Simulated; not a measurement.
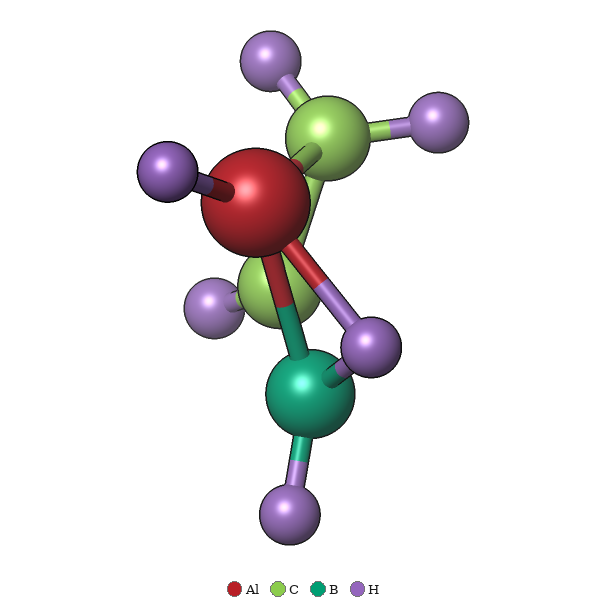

The computed structure is the end point of a PBE0-D4/def2-TZVP optimisation. No frequency run is at hand to confirm it as a minimum. Properties computed with RKS PBE0-D4/def2-TZVPP.

Give the HOMO energy (Kohn–Sham orbital) at this level.

Answer. −6.52 eV.

Estimate the LUMO energy (Kohn–Sham orbital).

Answer. −0.99 eV.

Give the dispersion correction at this level.

Answer. −15.0 kJ/mol.

The PBE0-D4/def2-TZVPP run behind this (10 atoms in its input) took 1.4 s (wall time) on 2 threads of AMD EPYC 9R45. The host was shared with other jobs. The program was a development build.
